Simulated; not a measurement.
# States layer by layer in three layers of 1T-PtS₂

The density of states of three layers of 1T-PtS₂, projected onto the atoms of each layer (PBE-D3(BJ), 18 × 18 k-points in the plane). Symbols along the top name the layers, the dashed line is the valence edge. The brightest or darkest 1 % of values share one colour.

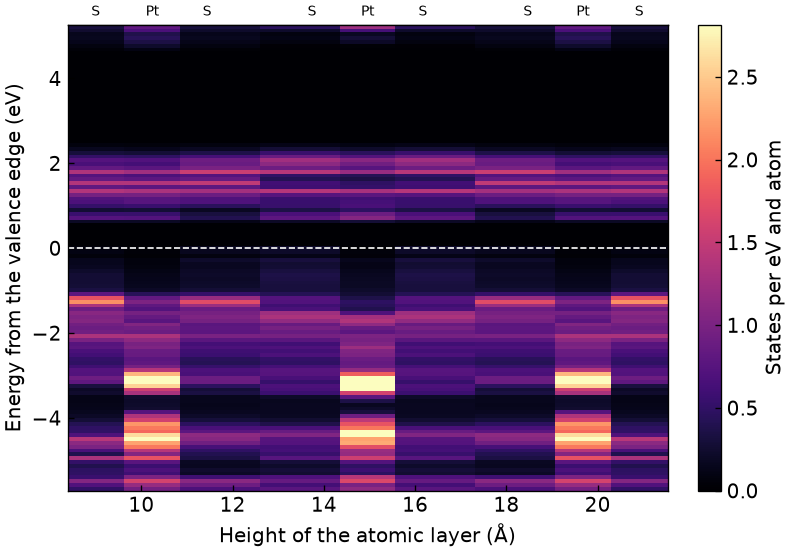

On this mesh of k-points the gap is 0.58 eV, and no layer has states in it. In the top 1 eV of the valence band the S layers at 13.7 and 16.2 Å have the most states per atom (0.28 per eV), in the lowest 1 eV of the conduction band several layers, among them the Pt one at 10.2 Å, (0.69). Spin–orbit coupling is left out.

Unless a measurement is named, the values are calculated.

Cost of the run (SCF, bands and DOS, PBE-D3(BJ), PtS2, 9 atoms, k-mesh 18×18×1, cutoff 420 eV): 58 s of wall time on 4 threads of AMD EPYC (Zen 3), shared host.
